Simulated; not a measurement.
# KS8: a trial structure relaxed, part 2 of 3

The task: take a trial cell of KS8 to zero force and stress.

DFT PBE+D3(BJ), scalar-relativistic, plane waves, PAW. Earlier steps stand in the parts before.

## 4. Relaxation on the finer mesh

The end of the coarse run is made exact in the group found at a tolerance of 0.06 Å and reduced to its primitive cell.

input.yaml

```yaml
crystal:
  lattice:
    - [4.204033784, 0.0, 0.0]
    - [0.0, 6.3589856531, 0.0]
    - [0.0, 0.0, 8.0418057279]
  atoms:
    - { symbol: K, position: [0.5, 0.0, 0.5] }
    - { symbol: S, position: [0.5, 0.2757322041, 0.8346073925] }
    - { symbol: S, position: [0.0, 0.2798048284, 0.2367303025] }
    - { symbol: S, position: [0.0, 0.2798048284, 0.7632696975] }
    - { symbol: S, position: [0.5, 0.2757322041, 0.1653926075] }
    - { symbol: S, position: [0.0, 0.7201951716, 0.7632696975] }
    - { symbol: S, position: [0.5, 0.7242677959, 0.1653926075] }
    - { symbol: S, position: [0.5, 0.7242677959, 0.8346073925] }
    - { symbol: S, position: [0.0, 0.7201951716, 0.2367303025] }
basis:
  ecutwfc: 420
kpoints:
  mp_grid: { grid: [10, 6, 6] }
hamiltonian:
  xc: pbe
  dispersion: d3bj
scf:
  occupations: { method: gaussian, width: 0.1 }
output:
  forces: true
  stress: true
  eigenvalues: true
relax:
  adjacent_minimum: "off"
  f_tol: 0.01
  max_steps: 80
  cell: { stress_tol: 0.05 }
```

The run is started by

```
dft run input.yaml --threads 1 --pin off --max-ram 2560MiB --backend cpu --events-out ev --progress --plain --runs-dir out
```

The log of the run:

```text
Warning: RAYON_NUM_THREADS=1 ignored (pool sized by the plan → 1); use --threads N
Engine: dft, x86_64-unknown-linux-gnu
Pseudopotentials: kind: paw
Pseudopotential: K, paw, valence charge 9, recommended cutoff 420 eV (normal), K.paw
Pseudopotential: S, paw, valence charge 6, recommended cutoff 420 eV (normal), S.paw
Functional definition: PBE
  parameter kappa = 0.804
  parameter beta = 0.06672455060314922
  exchange = pbe_x(kappa = kappa, mu = beta*pi^2/3)
  correlation = pbe_c(beta = beta)
Crystal: 9 atoms, lattice volume = 214.985 Å³
Basis set: ecut = 420 eV, 4189 PW (Γ), exchange–correlation on 60×90×108 points (8 copies of the dense FFT grid, shifted against one another)
Bands: 38, of which v1, the nominal top of the filled ones, is band 29 counted from 1 (28 counted from 0)
Symmetry: 8 space group operations
Space group: Pmmm (ITA 47), of the structure as read, at distance tolerance 6.0e-5 Å
k-points: 96 of 360
Non-local potential: K, projectors of the file, l = 0: 3, l = 1: 2, l = 2: 2
Non-local potential: S, projectors of the file, l = 0: 2, l = 1: 2, l = 2: 2
PAW form: soft (Blöchl's): semilocal exchange-correlation on the pseudo side does not see the compensation charge
PAW one-centre angular grid: K, 110 points (default); XC on 64 Gauss nodes
PAW one-centre angular grid: S, 110 points (default); XC on 64 Gauss nodes
Initial density: superposition of atomic densities (neutral atoms: chi_scale 0, normalization atom), corrected by the library's trained network
Initial wavefunctions: pseudopotential atomic-orbital guess
Functional: x = pbe(κ = 0.804, μ = 0.2195149727645171), c = pbe(β = 0.06672455060314922)
SCF iter   1: F=—  HF=-8754.703506 eV  |F-HF|=—  |Δ(HF+E_count)|=         —  Δρ=6.10e-3  dr2=7.93e-2  ethr=1.77e-3  ⟨swp⟩=9.3  Hψ=18524  notcnv=0  defer=21
preconditioner: auto → LDOS  [metal: Δε(μ)=0.009 eV  Ē_g=10.306 eV  σ=0.100 eV  W_gap=0.05  n_scr=42 (ndim 8)  ℏωp=18.8 eV  f_vac=0.064  D(μ)=5.62/eV (n_scr^D=42)  β→1.0]
SCF iter   2: F=—  HF=-8754.687914 eV  |F-HF|=—  |Δ(HF+E_count)|=   1.56e-2  Δρ=2.75e-3  dr2=2.52e-2  ethr=1.39e-4  ⟨swp⟩=2.0  Hψ=7457  notcnv=0  defer=225
SCF iter   3: F=—  HF=-8754.682779 eV  |F-HF|=—  |Δ(HF+E_count)|=   5.13e-3  Δρ=8.40e-4  dr2=4.07e-3  ethr=4.43e-5  ⟨swp⟩=2.0  Hψ=4982  notcnv=0  defer=225
SCF iter   4: F=—  HF=-8754.681960 eV  |F-HF|=—  |Δ(HF+E_count)|=   8.19e-4  Δρ=1.64e-4  dr2=8.97e-5  ethr=7.13e-6  ⟨swp⟩=2.0  Hψ=4852  notcnv=0  defer=225
SCF iter   5: F=—  HF=-8754.682182 eV  |F-HF|=—  |Δ(HF+E_count)|=   2.22e-4  Δρ=4.71e-5  dr2=9.75e-6  ethr=1.57e-7  ⟨swp⟩=2.0  Hψ=5182  notcnv=0  defer=224
SCF iter   6: F=—  HF=-8754.682181 eV  |F-HF|=—  |Δ(HF+E_count)|=   1.09e-6  Δρ=1.17e-5  dr2=3.35e-7  ethr=1.71e-8  ⟨swp⟩=2.0  Hψ=4908  notcnv=0  defer=224
SCF iter   7: F=-8754.682181 eV  HF=-8754.682181 eV  |F-HF|=1.43e-8  |Δ(HF+E_count)|=   2.64e-7  Δρ=4.09e-6  dr2=5.53e-8  ethr=1.75e-10  ⟨swp⟩=10.9  Hψ=17418  notcnv=0
SCF 1 converged in 7 iterations: F = -8754.682181 eV  dr2 = 5.53e-8
relax step   1: F+E_penalty+E_count = -8754.68218142 eV  Δ(F+E_penalty+E_count) = +0.000e0 eV  max|allowed force component| = 3.608e-1 eV/Å  Δτ_max = 0.0000 Å  P = -0.045 GPa  Ω = 214.985 Å³  (7 SCF iters, dr2 threshold 1.00e-7 eV, accepted)
Crystal: 9 atoms, lattice volume = 215.110 Å³
Basis set: ecut = 420 eV, 4207 PW (Γ), exchange–correlation on 60×90×108 points (8 copies of the dense FFT grid, shifted against one another)
Initial density: handed on by an earlier stage of this run
Initial wavefunctions: those handed on with the density
iter 1 solved again at ethr=9.35e-5 eV; its pass at ethr=3.10e-3 eV (dr2=5.33e-2 eV) is discarded
SCF iter   1: F=—  HF=-8754.859941 eV  |F-HF|=—  |Δ(HF+E_count)|=         —  Δρ=5.28e-3  dr2=5.48e-2  ethr=9.35e-5  ⟨swp⟩=1.6  Hψ=18757  notcnv=0
preconditioner: auto → LDOS  [metal: Δε(μ)=0.004 eV  Ē_g=10.324 eV  σ=0.100 eV  W_gap=0.02  n_scr=42 (ndim 8)  ℏωp=18.8 eV  f_vac=0.059  D(μ)=3.02/eV (n_scr^D=12)  β→1.0]
SCF iter   2: F=—  HF=-8754.865393 eV  |F-HF|=—  |Δ(HF+E_count)|=   5.45e-3  Δρ=3.27e-3  dr2=7.20e-2  ethr=9.35e-5  ⟨swp⟩=2.0  Hψ=6018  notcnv=0
SCF iter   3: F=—  HF=-8754.851578 eV  |F-HF|=—  |Δ(HF+E_count)|=   1.38e-2  Δρ=8.01e-4  dr2=4.33e-3  ethr=9.35e-5  ⟨swp⟩=2.0  Hψ=5187  notcnv=0
SCF iter   4: F=—  HF=-8754.850801 eV  |F-HF|=—  |Δ(HF+E_count)|=   7.77e-4  Δρ=1.74e-4  dr2=1.19e-4  ethr=7.60e-6  ⟨swp⟩=2.0  Hψ=5002  notcnv=0
SCF iter   5: F=—  HF=-8754.851202 eV  |F-HF|=—  |Δ(HF+E_count)|=   4.01e-4  Δρ=4.99e-5  dr2=7.02e-6  ethr=2.09e-7  ⟨swp⟩=2.0  Hψ=5393  notcnv=0
SCF iter   6: F=-8754.851203 eV  HF=-8754.851203 eV  |F-HF|=3.21e-7  |Δ(HF+E_count)|=   9.21e-7  Δρ=1.41e-5  dr2=3.03e-7  ethr=1.58e-9  ⟨swp⟩=7.3  Hψ=16349  notcnv=0
the search or the solves at the SCF's close seem to have found levels that the self-consistency loop had missed (the run counts 4). By its estimate they hold under 1e-12 electrons; where the run keeps them, the occupations were computed again with them
SCF 2 converged in 6 iterations: F = -8754.851203 eV  dr2 = 3.03e-7
relax step   2: F+E_penalty+E_count = -8754.85120293 eV  Δ(F+E_penalty+E_count) = -1.690e-1 eV  max|allowed force component| = 1.314e-1 eV/Å  Δτ_max = 0.1141 Å  P = +0.139 GPa  Ω = 215.110 Å³  energy of the carried Pulay correction = -4.052e-6 eV  (6 SCF iters, dr2 threshold 9.00e-7 eV, accepted)
Crystal: 9 atoms, lattice volume = 219.369 Å³
Basis set: ecut = 420 eV, 4291 PW (Γ), exchange–correlation on 60×90×108 points (8 copies of the dense FFT grid, shifted against one another)
iter 1 solved again at ethr=6.79e-4 eV; its pass at ethr=3.10e-3 eV (dr2=3.87e-1 eV) is discarded
SCF iter   1: F=—  HF=-8755.163055 eV  |F-HF|=—  |Δ(HF+E_count)|=         —  Δρ=1.17e-2  dr2=3.87e-1  ethr=6.79e-4  ⟨swp⟩=1.5  Hψ=19771  notcnv=0
preconditioner: auto → LDOS  [metal: Δε(μ)=0.019 eV  Ē_g=10.241 eV  σ=0.100 eV  W_gap=0.11  n_scr=42 (ndim 8)  ℏωp=18.6 eV  f_vac=0.066  D(μ)=3.06/eV (n_scr^D=12)  β→1.0]
SCF iter   2: F=—  HF=-8755.173063 eV  |F-HF|=—  |Δ(HF+E_count)|=   1.00e-2  Δρ=6.75e-3  dr2=3.72e-1  ethr=6.79e-4  ⟨swp⟩=3.1  Hψ=6700  notcnv=0
SCF iter   3: F=—  HF=-8755.110202 eV  |F-HF|=—  |Δ(HF+E_count)|=   6.29e-2  Δρ=1.45e-3  dr2=1.20e-2  ethr=6.52e-4  ⟨swp⟩=2.4  Hψ=6097  notcnv=0  defer=123
SCF iter   4: F=—  HF=-8755.107944 eV  |F-HF|=—  |Δ(HF+E_count)|=   2.26e-3  Δρ=3.17e-4  dr2=2.09e-4  ethr=2.11e-5  ⟨swp⟩=2.0  Hψ=5273  notcnv=0  defer=123
SCF iter   5: F=—  HF=-8755.108365 eV  |F-HF|=—  |Δ(HF+E_count)|=   4.21e-4  Δρ=7.08e-5  dr2=7.57e-6  ethr=3.66e-7  ⟨swp⟩=2.0  Hψ=5394  notcnv=0  defer=121
SCF iter   6: F=-8755.108372 eV  HF=-8755.108372 eV  |F-HF|=2.33e-7  |Δ(HF+E_count)|=   7.62e-6  Δρ=1.59e-5  dr2=5.52e-7  ethr=1.58e-9  ⟨swp⟩=9.9  Hψ=17618  notcnv=0
the search or the solves at the SCF's close seem to have found levels that the self-consistency loop had missed (the run counts 2). By its estimate they hold under 1e-12 electrons; where the run keeps them, the occupations were computed again with them
SCF 3 converged in 6 iterations: F = -8755.108372 eV  dr2 = 5.52e-7
relax step   3: F+E_penalty+E_count = -8755.10837244 eV  Δ(F+E_penalty+E_count) = -2.572e-1 eV  max|allowed force component| = 2.858e-1 eV/Å  Δτ_max = 0.1911 Å  P = -0.329 GPa  Ω = 219.369 Å³  energy of the carried Pulay correction = -1.406e-4 eV  (6 SCF iters, dr2 threshold 9.00e-7 eV, accepted)
[... from here on, the SCF cycles and remarks between the steps are left out ...]
relax step   4: F+E_penalty+E_count = -8755.35719676 eV  Δ(F+E_penalty+E_count) = -2.488e-1 eV  max|allowed force component| = 3.015e-1 eV/Å  Δτ_max = 0.1924 Å  P = -0.503 GPa  Ω = 225.678 Å³  energy of the carried Pulay correction = -3.380e-4 eV  (6 SCF iters, dr2 threshold 9.00e-7 eV, accepted)
relax step   5: F+E_penalty+E_count = -8755.58436551 eV  Δ(F+E_penalty+E_count) = -2.272e-1 eV  max|allowed force component| = 4.303e-1 eV/Å  Δτ_max = 0.0639 Å  P = -0.122 GPa  Ω = 230.669 Å³  energy of the carried Pulay correction = -4.902e-4 eV  (6 SCF iters, dr2 threshold 9.00e-7 eV, accepted)
relax step   6: F+E_penalty+E_count = -8755.77344912 eV  Δ(F+E_penalty+E_count) = -1.891e-1 eV  max|allowed force component| = 3.998e-1 eV/Å  Δτ_max = 0.0753 Å  P = +1.027 GPa  Ω = 237.538 Å³  energy of the carried Pulay correction = -6.943e-4 eV  (6 SCF iters, dr2 threshold 9.00e-7 eV, accepted)
relax step   7: F+E_penalty+E_count = -8755.69115580 eV  Δ(F+E_penalty+E_count) = +8.229e-2 eV  max|allowed force component| = 6.064e-1 eV/Å  Δτ_max = 0.0397 Å  P = +0.023 GPa  Ω = 238.444 Å³  energy of the carried Pulay correction = -7.207e-4 eV  (7 SCF iters, dr2 threshold 9.00e-7 eV, rejected (line search))
relax step   8: F+E_penalty+E_count = -8755.80223612 eV  Δ(F+E_penalty+E_count) = -2.879e-2 eV  max|allowed force component| = 5.085e-2 eV/Å  Δτ_max = 0.0235 Å  P = +0.236 GPa  Ω = 238.446 Å³  energy of the carried Pulay correction = -7.208e-4 eV  (9 SCF iters, accepted)
relax step   9: F+E_penalty+E_count = -8755.80763319 eV  Δ(F+E_penalty+E_count) = -5.397e-3 eV  max|allowed force component| = 7.634e-2 eV/Å  Δτ_max = 0.0436 Å  P = +0.320 GPa  Ω = 235.876 Å³  energy of the carried Pulay correction = -6.455e-4 eV  (6 SCF iters, dr2 threshold 4.39e-7 eV, accepted)
relax step  10: F+E_penalty+E_count = -8755.81239848 eV  Δ(F+E_penalty+E_count) = -4.765e-3 eV  max|allowed force component| = 2.629e-2 eV/Å  Δτ_max = 0.0106 Å  P = +0.146 GPa  Ω = 237.654 Å³  energy of the carried Pulay correction = -6.977e-4 eV  (5 SCF iters, dr2 threshold 5.40e-7 eV, accepted)
relax step  11: F+E_penalty+E_count = -8755.81347367 eV  Δ(F+E_penalty+E_count) = -1.075e-3 eV  max|allowed force component| = 2.261e-2 eV/Å  Δτ_max = 0.0109 Å  P = -0.026 GPa  Ω = 239.335 Å³  energy of the carried Pulay correction = -7.466e-4 eV  (6 SCF iters, dr2 threshold 1.43e-7 eV, accepted)
relax step  12: F+E_penalty+E_count = -8755.81380334 eV  Δ(F+E_penalty+E_count) = -3.297e-4 eV  max|allowed force component| = 4.666e-3 eV/Å  Δτ_max = 0.0058 Å  P = -0.010 GPa  Ω = 239.069 Å³  energy of the carried Pulay correction = -7.389e-4 eV  (5 SCF iters, dr2 threshold 5.16e-8 eV, accepted)
relax step  13: F+E_penalty+E_count = -8755.83041970 eV  Δ(F+E_penalty+E_count) = -1.662e-2 eV  max|allowed force component| = 6.318e-3 eV/Å  Δτ_max = 0.0000 Å  P = +0.086 GPa  Ω = 239.069 Å³  stress off target by 2.29e-1 GPa  SCF on the basis re-selected at this cell (its energy is not comparable with the rows above)  (7 SCF iters)
relax step  14: F+E_penalty+E_count = -8755.83237718 eV  Δ(F+E_penalty+E_count) = -1.957e-3 eV  max|allowed force component| = 4.752e-3 eV/Å  Δτ_max = 0.0072 Å  P = +0.013 GPa  Ω = 240.918 Å³  energy of the carried Pulay correction = -4.932e-5 eV  (6 SCF iters, dr2 threshold 1.31e-7 eV, accepted)
relax step  15: F+E_penalty+E_count = -8755.83248782 eV  Δ(F+E_penalty+E_count) = -1.106e-4 eV  max|allowed force component| = 1.368e-3 eV/Å  Δτ_max = 0.0025 Å  P = -0.007 GPa  Ω = 241.461 Å³  energy of the carried Pulay correction = -6.498e-5 eV  (7 SCF iters, accepted)
Basis set: ecut = 420 eV, 4723 PW (Γ), exchange–correlation on 54×90×144 points (8 copies of the dense FFT grid, shifted against one another)
iter 1 solved again at ethr=6.35e-8 eV; its pass at ethr=3.10e-3 eV (dr2=3.62e-5 eV) is discarded
SCF iter   1: F=—  HF=-8755.832681 eV  |F-HF|=—  |Δ(HF+E_count)|=         —  Δρ=5.13e-6  dr2=1.46e-8  ethr=6.35e-8  ⟨swp⟩=3.5  Hψ=29480  notcnv=0
preconditioner: auto → LDOS  [metal: Δε(μ)=0.051 eV  Ē_g=10.366 eV  σ=0.100 eV  W_gap=0.27  n_scr=44 (ndim 8)  ℏωp=17.7 eV  f_vac=0.118  D(μ)=1.62/eV (n_scr^D=4)  β→1.0]
SCF iter   2: F=—  HF=-8755.832553 eV  |F-HF|=—  |Δ(HF+E_count)|=   1.27e-4  Δρ=3.52e-6  dr2=4.98e-8  ethr=2.57e-11  ⟨swp⟩=3.0  Hψ=8272  notcnv=0
SCF iter   3: F=—  HF=-8755.832553 eV  |F-HF|=—  |Δ(HF+E_count)|=   7.07e-9  Δρ=1.40e-6  dr2=3.37e-9  ethr=2.57e-11  ⟨swp⟩=2.0  Hψ=5133  notcnv=0
SCF iter   4: F=—  HF=-8755.832553 eV  |F-HF|=—  |Δ(HF+E_count)|=  7.68e-10  Δρ=7.63e-7  dr2=2.01e-9  ethr=5.92e-12  ⟨swp⟩=2.0  Hψ=5084  notcnv=0
SCF iter   5: F=-8755.832553 eV  HF=-8755.832553 eV  |F-HF|=4.00e-11  |Δ(HF+E_count)|=   1.28e-9  Δρ=1.61e-7  dr2=8.75e-11  ethr=1.00e-12  ⟨swp⟩=6.1  Hψ=16772  notcnv=0
SCF 16 converged in 5 iterations: F = -8755.832553 eV  dr2 = 8.75e-11
relax step  16: F+E_penalty+E_count = -8755.83255329 eV  Δ(F+E_penalty+E_count) = -6.547e-5 eV  max|allowed force component| = 1.386e-3 eV/Å  Δτ_max = 0.0000 Å  P = -0.008 GPa  Ω = 241.461 Å³  stress off target by 1.90e-2 GPa  SCF on the basis re-selected at this cell (its energy is not comparable with the rows above)  (5 SCF iters)
basis re-selected at this cell: Δ(F+E_penalty+E_count) = -6.547e-5 eV, ΔP = -0.000 GPa vs the last step (what re-selecting the basis moved, of the pressure what is left beyond the Pulay correction that the steps carried, after the strain that the cell walked since its last selection, with what the two solves' SCF thresholds leave and, on support functions, any second-order correction that the steps lacked; it is no measure of the basis error at this ecutwfc). The dense FFT grid was sized anew with the basis: this SCF ran on 27×45×72 points, the steps before it on 27×45×64, so part of this shift can come from that change (see relax.cell in the input reference). This SCF's stress stands 1.90e-2 GPa from its target on what of the cell is left free (relax.cell.stress_tol is 5.00e-2 GPa) and its largest allowed force component is 1.39e-3 eV/Å (relax.f_tol is 1.00e-2 eV/Å): within both
SCF converged after 5 iterations
Free energy (F): -8755.832553 eV
Harris-Foulkes:  -8755.832553 eV  (|F-HF|=4.00e-11)
Internal energy: -8755.824476 eV  (E = F + TS)
E sigma→0 (E₀):  -8755.828514 eV
Entropy (-TS):   -0.008078 eV (-0.898 meV/atom)
Fermi energy:    3.606265 eV
--- Per-component energies (eV) ---
  E_band       = -255.160134
  E_kinetic    = 1099.085802
  E_local      = -2200.633957  (includes V_loc(G=0)·N_el)
  E_nonlocal   = 245.998228
  E_hartree    = 763.119106
  E_xc         = -906.902774
  E_vxc        = -857.309446  (∫ρ·V_xc dr)
  E_paw        = -5583.600143  (= ΣΔE_a)
  E_vpaw       = -68.539015  (= ΣTr[D̂ρ^β])
  E_aug_tail   = 0.000009  (compensation charges beyond the density's cutoff)
  E_ewald      = -2170.877438
  E_disp       = -2.013308  (pairwise vdW)
  E_smearing   = -0.008078  (= −TS)
  E_closure    = -0.000000  (closes the sum)
  Σ components = -8755.832553   (vs F -8755.832553, Δ=0.00e0)
--- Forces (eV/Å), atoms counted from 1 ---
  atom   1  K      0.00000000     0.00000000     0.00000000
  atom   2  S     -0.00000000    -0.00008185    -0.00138557
  atom   3  S      0.00000000    -0.00105033    -0.00063284
  atom   4  S      0.00000000    -0.00105033     0.00063284
  atom   5  S     -0.00000000    -0.00008185     0.00138557
  atom   6  S      0.00000000     0.00105033     0.00063284
  atom   7  S      0.00000000     0.00008185     0.00138557
  atom   8  S     -0.00000000     0.00008185    -0.00138557
  atom   9  S      0.00000000     0.00105033    -0.00063284
  max |Σ_I F_I| component: 1.63e-18 eV/Å
--- Stress (GPa, compression-positive) ---
       -0.018960       0.000000       0.000000
        0.000000      -0.003258       0.000000
        0.000000       0.000000      -0.000791
  P = ⅓ Tr σ = -0.0077 GPa (-0.077 kbar)
--- Band table (eV; the first three rows and the last of 96) ---
  k-point 0: bands = ["-26.6174", "-12.5872", "-12.5764", "-11.9365", "-11.8578", "-10.1183", "-10.0768", "-10.0213", "-6.1545", "-5.8441", "-5.2897", "-5.0681", "-3.2488", "-3.2350", "-2.8205", "-2.7957", "-2.2099", "-2.0292", "0.5548", "1.1013", "1.1480", "1.3272", "1.3650", "1.5588", "1.8028", "2.0184", "2.4319", "2.5259", "2.9190", "2.9951", "5.7676", "5.8672", "6.2244", "6.5023", "6.6874", "7.1045", "7.9873", "8.7008"]
  k-point 1: bands = ["-26.6174", "-12.5932", "-12.5703", "-11.9324", "-11.8622", "-10.1178", "-10.0773", "-10.0213", "-6.1344", "-5.8657", "-5.2768", "-5.0826", "-3.2490", "-3.2347", "-2.8189", "-2.7974", "-2.2006", "-2.0396", "0.5665", "0.9542", "1.3266", "1.3447", "1.3618", "1.5642", "1.7516", "2.1194", "2.3621", "2.5518", "2.8908", "2.9397", "5.7734", "5.8611", "6.2392", "6.4856", "6.7104", "7.0762", "7.9959", "8.7188"]
  k-point 2: bands = ["-26.6174", "-12.5999", "-12.5633", "-11.9220", "-11.8733", "-10.1169", "-10.0783", "-10.0213", "-6.0792", "-5.9241", "-5.2424", "-5.1199", "-3.2494", "-3.2343", "-2.8144", "-2.8020", "-2.1771", "-2.0655", "0.5971", "0.8352", "1.3240", "1.3568", "1.5784", "1.6045", "1.6887", "2.1744", "2.3168", "2.6207", "2.7902", "2.8166", "5.7886", "5.8456", "6.2773", "6.4438", "6.7719", "7.0041", "8.0134", "8.7555"]
  k-point 95: bands = ["-26.5962", "-10.4772", "-10.3716", "-10.3331", "-10.3259", "-10.2589", "-10.2200", "-9.9465", "-9.8268", "-9.7721", "-9.6655", "-9.6364", "-1.2201", "-1.0681", "-0.8224", "-0.6907", "-0.6495", "-0.5643", "-0.4392", "-0.2599", "0.3361", "0.4380", "0.7508", "0.8433", "2.0082", "2.0233", "2.0238", "2.0798", "6.8228", "6.8726", "7.1436", "7.2327", "7.3454", "7.3945", "7.4476", "7.5394", "9.1727", "9.2793"]
--- Relaxed structure (14 steps of the walk, 13 accepted, 2 SCFs on fresh bases) ---
  F+E_penalty+E_count = -8755.83255329 eV   max|allowed force component| = 1.386e-3 eV/Å   (the final SCF, on the basis selected at the relaxed cell)
  cell:  # Å, volume = 241.4605 Å³
    - [3.7957139538033537, 0.0, 0.0]
    - [0.0, 6.610732349798496, 0.0]
    - [0.0, 0.0, 9.622836717145272]
  atoms:
    - { symbol: K, position: [0.5, -3.125819260059326e-19, 0.49999999999999994] }
    - { symbol: S, position: [0.5, 0.2727042699042749, 0.8072715439872314] }
    - { symbol: S, position: [-1.4395620185070418e-35, 0.28195781320153945, 0.29595297818730765] }
    - { symbol: S, position: [5.074257280704378e-35, 0.28195781320153945, 0.7040470218126923] }
    - { symbol: S, position: [0.5, 0.2727042699042749, 0.19272845601276847] }
    - { symbol: S, position: [-1.6041970117838136e-34, 0.7180421867984608, 0.7040470218126923] }
    - { symbol: S, position: [0.5, 0.7272957300957252, 0.19272845601276847] }
    - { symbol: S, position: [0.5, 0.7272957300957252, 0.8072715439872314] }
    - { symbol: S, position: [-9.384989954907784e-36, 0.7180421867984608, 0.29595297818730765] }
```

Wall time 25 min (1 thread of Intel Xeon at 2.50GHz (Skylake/Cascade Lake), shared host); peak memory 0.9 GiB.

Step by step:

| step | energy from step 1 (eV/cell) | largest force component (eV/Å) | pressure (GPa) | volume (Å³) |
| --- | --- | --- | --- | --- |
| 1 | 0.0000 | 0.3608 | -0.05 | 214.98 |
| 2 | -0.1690 | 0.1314 | 0.14 | 215.11 |
| 3 | -0.4262 | 0.2858 | -0.33 | 219.37 |
| 4 | -0.6750 | 0.3015 | -0.50 | 225.68 |
| 5 | -0.9022 | 0.4303 | -0.12 | 230.67 |
| 6 | -1.0913 | 0.3998 | 1.03 | 237.54 |
| 7 | -1.0090 | 0.6064 | 0.02 | 238.44 |
| 8 | -1.1201 | 0.0508 | 0.24 | 238.45 |
| 9 | -1.1255 | 0.0763 | 0.32 | 235.88 |
| 10 | -1.1302 | 0.0263 | 0.15 | 237.65 |
| 11 | -1.1313 | 0.0226 | -0.03 | 239.33 |
| 12 | -1.1316 | 0.0047 | -0.01 | 239.07 |
| 13 | -1.1482 | 0.0063 | 0.09 | 239.07 |
| 14 | -1.1502 | 0.0048 | 0.01 | 240.92 |
| 15 | -1.1503 | 0.0014 | -0.01 | 241.46 |
| 16 | -1.1504 | 0.0014 | -0.01 | 241.46 |

Step 1 is the start. Steps 13, 16 each repeat the geometry before them on a plane-wave basis chosen anew, so the energy can jump there without any move. Step 7 was tried and not accepted.

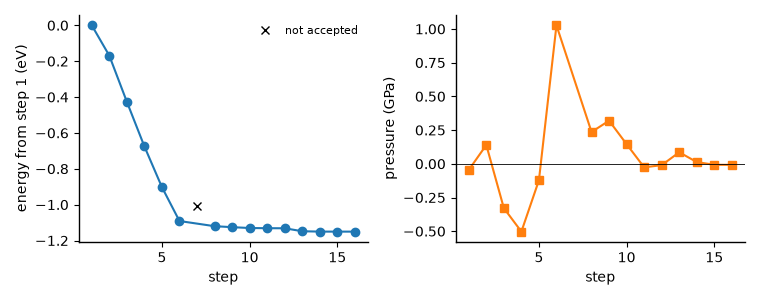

Energy and pressure along the relaxation.

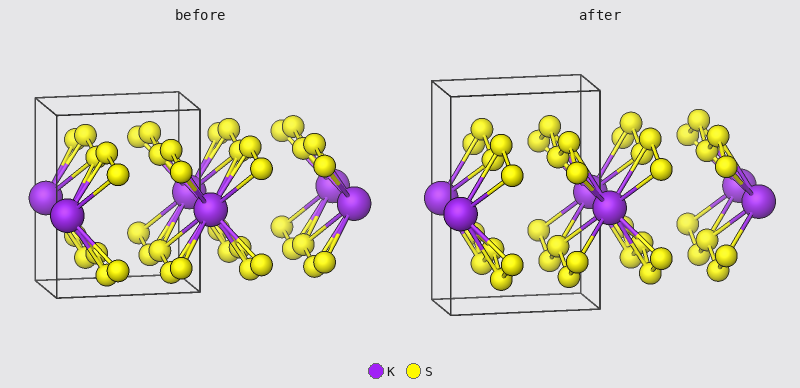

Before and after, at one scale.

|  | before | after | change |
| --- | --- | --- | --- |
| a (Å) | 4.204 | 3.796 | -9.7 % |
| b (Å) | 6.359 | 6.611 | +4.0 % |
| c (Å) | 8.042 | 9.623 | +19.7 % |
| volume (Å³/atom) | 23.89 | 26.83 | +12.3 % |
| shortest distance (Å) | 2.179 | 2.143 | -1.7 % |
| space group (0.01 Å) | Pmmm | Pmmm | same |

The run keeps the 8 symmetry operations of the start, so it could not have lowered the symmetry.

(Part 2 of 3 ends here.)
